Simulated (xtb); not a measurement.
## Run report: CH4AlFO2, molecular dynamics

CH4AlFO2, SMILES [OH][AlH][O]CF, computed with GFN1-xTB (xtb 6.7.1).

The geometry was optimised with GFN1-xTB.

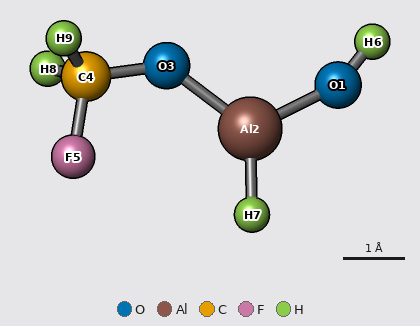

Figure 1. The starting structure (ball-and-stick view, seen at a tilt; atoms are numbered from 1 in the order of the input). Sticks mark near contacts.

## Input file (struc.xyz)
```
9
start
O      0.36464     1.88925     1.73308
Al     0.61759     0.43587     0.95020
O     -0.45166     0.13733    -0.36891
C     -0.58518    -0.89341    -1.24595
F      0.37060    -1.86606    -0.95427
H     -0.06204     2.72521     1.89365
H      1.69414    -0.42729     1.44220
H     -0.38991    -0.59576    -2.28959
H     -1.55818    -1.40512    -1.16039
```

## File xcontrol
```
$md
   temp=300
   time=0.2
   step=0.25
   dump=20
   hmass=1
   shake=0
   nvt=false
$end
```

Hardware: 1 thread of Intel Xeon @ 2.50GHz (Skylake/Cascade Lake), 189 GiB of memory available, shared host.

Command:
```bash
xtb struc.xyz --md --input xcontrol --gfn1 --parallel 1 > struc.out 2> xtb.err
```

## The program's output
```
* xtb version 6.7.1
   ID    Z sym.   atoms
    1    8 O      1, 3
    2   13 Al     2
    3    6 C      4
    4    9 F      5
    5    1 H      6-9

           -------------------------------------------------
          |                Calculation Setup                |
           -------------------------------------------------

          program call               : xtb struc.xyz --md --input xcontrol --gfn1 --parallel 1
          coordinate file            : struc.xyz
          omp threads                :                     1

########################################################################
[WARNING] Please study the warnings concerning your input carefully
-1- prog_main_parseArguments: The use of '--gfn1' is discouraged, please use '--gfn 1' next time
########################################################################

           -------------------------------------------------
          |                 G F N 1 - x T B                 |
           -------------------------------------------------

      * Hamiltonian:
        H0-scaling (s, p, d)           1.850000    2.250000    2.000000
        zeta-weighting                 0.000000
      * Dispersion:
        s8                             2.400000
        a1                             0.630000
        a2                             5.000000
        s9                             0.000000
      * Repulsion:
        kExp                           1.500000
        rExp                           1.000000
      * Coulomb:
        alpha                          2.000000
        third order                    atomic
        anisotropic                    false
      * Halogen bond correction:
        rad-scale                      1.300000
        damping                        0.440000

          ...................................................
          :                      SETUP                      :
          :.................................................:
          :  # basis functions                  34          :
          :  # atomic orbitals                  33          :
          :  # shells                           19          :
          :  # electrons                        30          :
          :  # halogen bonds                     0          :
          :  max. iterations                   250          :
          :  Hamiltonian                  GFN1-xTB          :
          :  restarted?                      false          :
          :  GBSA solvation                  false          :
          :  PC potential                    false          :
          :  electronic temp.          300.0000000     K    :
          :  accuracy                    1.0000000          :
          :  -> integral cutoff          0.2500000E+02      :
          :  -> integral neglect         0.1000000E-07      :
          :  -> SCF convergence          0.1000000E-05 Eh   :
          :  -> wf. convergence          0.2000000E-04 e    :
          :  Broyden damping             0.4000000          :
          :  net charge                          0          :
          :  unpaired electrons                  0          :
          ...................................................

 iter      E             dE          RMSdq      gap      omega  full diag
   1    -20.2695443 -0.202695E+02  0.659E+00    5.84       0.0  T
   2    -20.3260118 -0.564675E-01  0.373E+00    6.34       1.0  T
   3    -20.3263555 -0.343694E-03  0.114E+00    6.51       1.0  T
   4    -20.3264399 -0.844808E-04  0.563E-02    6.46       1.0  T
   5    -20.3264614 -0.215007E-04  0.177E-02    6.47       1.9  T
   6    -20.3264630 -0.151528E-05  0.237E-03    6.46      14.1  T
   7    -20.3264630 -0.145709E-07  0.595E-04    6.46      56.0  T
   8    -20.3264630 -0.273593E-08  0.107E-04    6.46     312.3  T
   9    -20.3264630 -0.570388E-10  0.404E-05    6.46     826.0  T

   *** convergence criteria satisfied after 9 iterations ***

         #    Occupation            Energy/Eh            Energy/eV
      -------------------------------------------------------------
         1        2.0000           -0.8440790             -22.9686
       ...           ...                  ...                  ...
         9        2.0000           -0.5237029             -14.2507
        10        2.0000           -0.5222987             -14.2125
        11        2.0000           -0.5108306             -13.9004
        12        2.0000           -0.5036449             -13.7049
        13        2.0000           -0.4977018             -13.5432
        14        2.0000           -0.4722554             -12.8507
        15        2.0000           -0.4563103             -12.4168 (HOMO)
        16                         -0.2189613              -5.9582 (LUMO)
        17                         -0.1277026              -3.4750
        18                         -0.1037131              -2.8222
        19                         -0.0989840              -2.6935
        20                         -0.0931898              -2.5358
       ...                                ...                  ...
        33                          1.2308026              33.4918
      -------------------------------------------------------------
                  HL-Gap            0.2373489 Eh            6.4586 eV
             Fermi-level           -0.3376358 Eh           -9.1875 eV

 SCC (total)                   0 d,  0 h,  0 min,  0.036 sec
 SCC setup                      ...        0 min,  0.000 sec (  0.442%)
 Dispersion                     ...        0 min,  0.000 sec (  0.153%)
 classical contributions        ...        0 min,  0.000 sec (  0.066%)
 integral evaluation            ...        0 min,  0.008 sec ( 21.899%)
 iterations                     ...        0 min,  0.012 sec ( 34.585%)
 molecular gradient             ...        0 min,  0.015 sec ( 42.009%)
 printout                       ...        0 min,  0.000 sec (  0.755%)

         :::::::::::::::::::::::::::::::::::::::::::::::::::::
         ::                     SUMMARY                     ::
         :::::::::::::::::::::::::::::::::::::::::::::::::::::
         :: total energy             -20.230858822263 Eh    ::
         :: gradient norm              0.000062883336 Eh/a0 ::
         :: HOMO-LUMO gap              6.458593263595 eV    ::
         ::.................................................::
         :: SCC energy               -20.326462972759 Eh    ::
         :: -> electrostatic           0.113777074703 Eh    ::
         :: repulsion energy           0.097599807647 Eh    ::
         :: dispersion energy         -0.001995657151 Eh    ::
         :: halogen bond corr.         0.000000000000 Eh    ::
         :: add. restraining           0.000000000000 Eh    ::
         :: total charge              -0.000000000000 e     ::
         :::::::::::::::::::::::::::::::::::::::::::::::::::::

           -------------------------------------------------
          |                Property Printout                |
           -------------------------------------------------

    * Orbital Energies and Occupations

         #    Occupation            Energy/Eh            Energy/eV
      -------------------------------------------------------------
         1        2.0000           -0.8440790             -22.9686
       ...           ...                  ...                  ...
         3        2.0000           -0.7446981             -20.2643
         4        2.0000           -0.6606151             -17.9763
         5        2.0000           -0.6041588             -16.4400
         6        2.0000           -0.6005083             -16.3407
         7        2.0000           -0.5925574             -16.1243
         8        2.0000           -0.5875746             -15.9887
         9        2.0000           -0.5237029             -14.2507
        10        2.0000           -0.5222987             -14.2125
        11        2.0000           -0.5108306             -13.9004
        12        2.0000           -0.5036449             -13.7049
        13        2.0000           -0.4977018             -13.5432
        14        2.0000           -0.4722554             -12.8507
        15        2.0000           -0.4563103             -12.4168 (HOMO)
        16                         -0.2189613              -5.9582 (LUMO)
        17                         -0.1277026              -3.4750
        18                         -0.1037131              -2.8222
        19                         -0.0989840              -2.6935
        20                         -0.0931898              -2.5358
        21                         -0.0569223              -1.5489
        22                         -0.0229310              -0.6240
        23                          0.0109839               0.2989
        24                          0.0388579               1.0574
        25                          0.0392836               1.0690
        26                          0.0893341               2.4309
       ...                                ...                  ...
        33                          1.2308026              33.4918
      -------------------------------------------------------------
                  HL-Gap            0.2373489 Eh            6.4586 eV
             Fermi-level           -0.3376358 Eh           -9.1875 eV

  Mulliken/CM5 charges         n(s)   n(p)   n(d)
     1O    -0.61067 -0.79619   1.619  4.991  0.000
     2Al    0.60865  0.52205   0.956  1.039  0.396
     3O    -0.50780 -0.56965   1.634  4.874  0.000
     4C     0.42713  0.37949   0.984  2.589  0.000
     5F    -0.29381 -0.31813   1.821  5.472  0.000
     6H     0.35679  0.53397   0.643  0.000  0.000
     7H    -0.03589  0.06730   1.036  0.000  0.000
     8H     0.02780  0.09058   0.972  0.000  0.000
     9H     0.02781  0.09059   0.972  0.000  0.000

Wiberg/Mayer (AO) data.
largest (>0.10) Wiberg bond orders for each atom

 ---------------------------------------------------------------------------
     #   Z sym  total        # sym  WBO       # sym  WBO       # sym  WBO
 ---------------------------------------------------------------------------
     1   8 O    2.110 --     2 Al   1.223     6 H    0.842
     2  13 Al   3.302 --     1 O    1.223     3 O    1.001     7 H    0.938
     3   8 O    2.163 --     4 C    1.027     2 Al   1.001
     4   6 C    3.833 --     3 O    1.027     8 H    0.965     9 H    0.965
                             5 F    0.849
     5   9 F    1.037 --     4 C    0.849
     6   1 H    0.871 --     1 O    0.842
     7   1 H    1.004 --     2 Al   0.938
     8   1 H    1.022 --     4 C    0.965
     9   1 H    1.022 --     4 C    0.965
 ---------------------------------------------------------------------------

Topologies differ in total number of bonds
Writing topology from bond orders to xtbtopo.mol

 dipole moment from electron density (au)
     X       Y       Z
  -0.4345   0.3759  -0.1796  total (Debye):    1.530

           -------------------------------------------------
          | TOTAL ENERGY              -20.230858822263 Eh   |
          | GRADIENT NORM               0.000062883336 Eh/α |
          | HOMO-LUMO GAP               6.458593263595 eV   |
           -------------------------------------------------
           -------------------------------------------------
          |               Molecular Dynamics                |
           -------------------------------------------------
 trajectories on xtb.trj or xtb.trj.<n>

 MD time /ps        :    0.20
 dt /fs             :    0.25
 SCC accuracy       :    2.00
 temperature /K     :  300.00
 max steps          :   800
 block length (av.) :  5000
 dumpstep(trj) /fs  :   20.00    80
 dumpstep(coords)/fs: 1000.00  4000
 H atoms mass (amu) :     1
 # deg. of freedom  :    27
 SHAKE off
         time (ps)    <Epot>      Ekin   <T>   T     Etot       error
      0    0.00      0.00000   0.0599    0.    0.   -20.17101    0.0000
    200    0.05    -20.10664   0.0241  659.  563.   -20.17933    0.0005
    400    0.10    -20.15635   0.0287  650.  671.   -20.17761   -0.0013
    600    0.15    -20.17234   0.0253  632.  592.   -20.17815   -0.0007
 average properties
 Epot               :  -20.179944500760101
 Epot (accurate SCC):  -20.205025195574805
 Ekin               :   2.6238353921506623E-002
 Etot               :  -20.153706146838594
 T                  :   613.73516073281917
 normal exit of md()

------------------------------------------------------------------------
------------------------------------------------------------------------
 total:
 *  cpu-time:     0 d,  0 h,  0 min, 11.823 sec
 * ratio c/w:     0.872 speedup
 SCF:
 *  cpu-time:     0 d,  0 h,  0 min,  0.021 sec
 * ratio c/w:     0.579 speedup
 MD:
 *  cpu-time:     0 d,  0 h,  0 min, 11.787 sec
 * ratio c/w:     0.874 speedup
```

## Standard error
```
normal termination of xtb
```

## Trajectory as extended XYZ (Å, eV, eV/Å), 10 frames, from step=0 to step=9
```
9
Properties=species:S:1:pos:R:3 step=0 time_fs=0.0 energy=-550.50971
O     0.3646    1.8893    1.7331
Al    0.6176    0.4359    0.9502
O    -0.4517    0.1373   -0.3689
C    -0.5852   -0.8934   -1.2459
F     0.3706   -1.8661   -0.9543
H    -0.0620    2.7252    1.8937
H     1.6941   -0.4273    1.4422
H    -0.3899   -0.5958   -2.2896
H    -1.5582   -1.4051   -1.1604
9
Properties=species:S:1:pos:R:3 step=1 time_fs=20.0 energy=-549.61220
O     0.2395    1.9488    1.6717
Al    0.6499    0.4487    0.9928
O    -0.2593    0.1961   -0.4088
C    -0.6119   -0.8482   -1.1440
F     0.2826   -1.9550   -1.0130
H    -0.3726    1.8390    2.3705
H     1.9421   -0.4736    0.9431
H    -0.4420   -0.6917   -2.1374
H    -1.4928   -1.4019   -0.9649
9
Properties=species:S:1:pos:R:3 step=2 time_fs=40.0 energy=-549.82603
O     0.0833    1.8903    1.7120
Al    0.7805    0.4981    1.0241
O    -0.1654    0.1701   -0.4857
C    -0.6764   -0.8889   -1.2358
F     0.1942   -1.9746   -1.0139
H    -0.1804    2.2693    2.5552
H     2.1597   -0.0275    1.7252
H    -0.7667   -0.7442   -2.3961
H    -1.6518   -1.3443   -0.8091
9
Properties=species:S:1:pos:R:3 step=3 time_fs=60.0 energy=-549.77638
O    -0.0500    1.7720    1.8160
Al    0.8042    0.5922    0.9387
O    -0.0178    0.1089   -0.3978
C    -0.6049   -0.8694   -1.1690
F     0.0912   -2.0135   -1.0457
H     0.1314    2.7360    1.6769
H     2.0271   -0.2369    1.5940
H    -0.6650   -0.5791   -2.3298
H    -1.7020   -0.9284   -0.8285
9
Properties=species:S:1:pos:R:3 step=4 time_fs=80.0 energy=-549.90209
O    -0.0770    1.7586    1.8591
Al    0.8588    0.6773    0.9894
O     0.0256    0.0679   -0.4200
C    -0.5873   -0.8215   -1.1936
F     0.0033   -2.1260   -1.0780
H    -0.5167    2.5374    1.4410
H     2.1419   -0.0739    1.1289
H    -0.4672   -0.5286   -2.2035
H    -1.6451   -0.8059   -1.0480
9
Properties=species:S:1:pos:R:3 step=5 time_fs=100.0 energy=-549.84151
O    -0.0739    1.8396    1.8496
Al    0.9139    0.6918    1.0331
O     0.0420    0.0069   -0.4355
C    -0.5357   -0.8766   -1.3164
F    -0.1119   -2.1228   -1.0841
H    -0.9494    1.6973    2.2112
H     2.2139    0.9036    1.4033
H    -0.3642   -0.5839   -2.3221
H    -1.6196   -0.9994   -1.1625
9
Properties=species:S:1:pos:R:3 step=6 time_fs=120.0 energy=-549.86464
O    -0.1185    1.7667    1.8574
Al    0.8589    0.7376    0.9503
O     0.1551   -0.0232   -0.2940
C    -0.4670   -0.7726   -1.3067
F    -0.1792   -2.1669   -1.0835
H    -0.6007    1.7658    2.6543
H     2.2494    0.7685    0.8452
H     0.0564   -0.6771   -2.3552
H    -1.5799   -0.8409   -1.2967
9
Properties=species:S:1:pos:R:3 step=7 time_fs=140.0 energy=-549.84285
O    -0.1966    1.6247    1.9503
Al    0.8808    0.8521    0.9056
O     0.1883   -0.1215   -0.2722
C    -0.4101   -0.7994   -1.3561
F    -0.2513   -2.1362   -1.0697
H    -0.1678    2.4883    2.3739
H     2.3887    0.5777    0.9142
H     0.2520   -0.8655   -2.2853
H    -1.5342   -0.6896   -1.4548
9
Properties=species:S:1:pos:R:3 step=8 time_fs=160.0 energy=-549.62717
O    -0.2219    1.5548    2.0063
Al    0.9209    0.9093    0.8878
O     0.1774   -0.1203   -0.3382
C    -0.3151   -0.8323   -1.3556
F    -0.3463   -2.1797   -1.0638
H    -0.1351    2.5142    2.2372
H     2.3967    1.1636    1.4867
H     0.2318   -0.7407   -2.2892
H    -1.3923   -0.6508   -1.3640
9
Properties=species:S:1:pos:R:3 step=9 time_fs=180.0 energy=-549.76730
O    -0.1955    1.5590    1.9547
Al    0.8912    0.9018    0.9110
O     0.2686   -0.0387   -0.3467
C    -0.2938   -0.8289   -1.3324
F    -0.3994   -2.2089   -1.0287
H    -0.8048    1.7205    2.6985
H     2.4668    1.0577    0.4955
H     0.3698   -0.6970   -2.1288
H    -1.2607   -0.4486   -1.6046
```

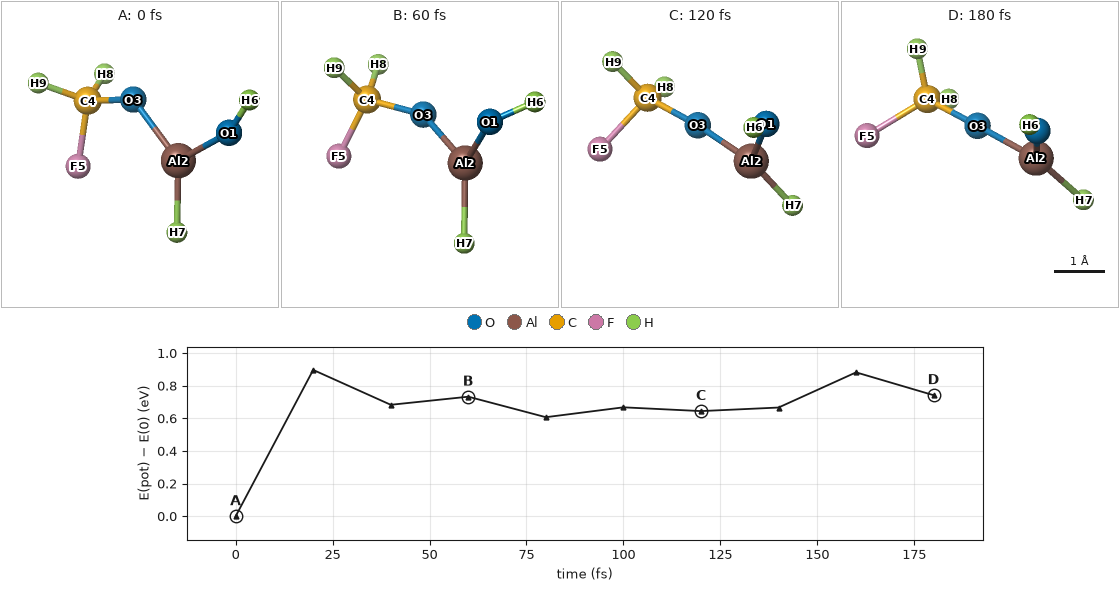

Figure 2. Frames of the molecular dynamics (ball-and-stick, seen at a tilt) above the curves, on which the letters mark them. The trajectory kept here has 10 frames over 180 fs. The potential energy ends 0.742 eV above its first value. After an unweighted best fit of the last frame on the first, the root-mean-square displacement is 0.92 Å, and F5 has moved furthest (1.61 Å).

## Summary

- outcome: finished
- trajectory: 10 frames kept, 180 fs
- electrons treated: 30
- potential energy (first step): −20.230859 hartree
- dispersion energy (first step): −0.001996 hartree
- basis functions (first step): 34
- wall time: 14 s
- peak memory: 0.071 GiB

## Notes

Settings chosen away from the usual ones: method = gfn1-xtb; task = md; geo = {"prev": "A"}; x = {"md_temperature": 300, "md_time": 0.2, "time_step": 0.25, "md_dump": 20, "hydrogen_mass": 1, "shake": 0, "nvt": "false"}. So short a trajectory is not equilibrated.
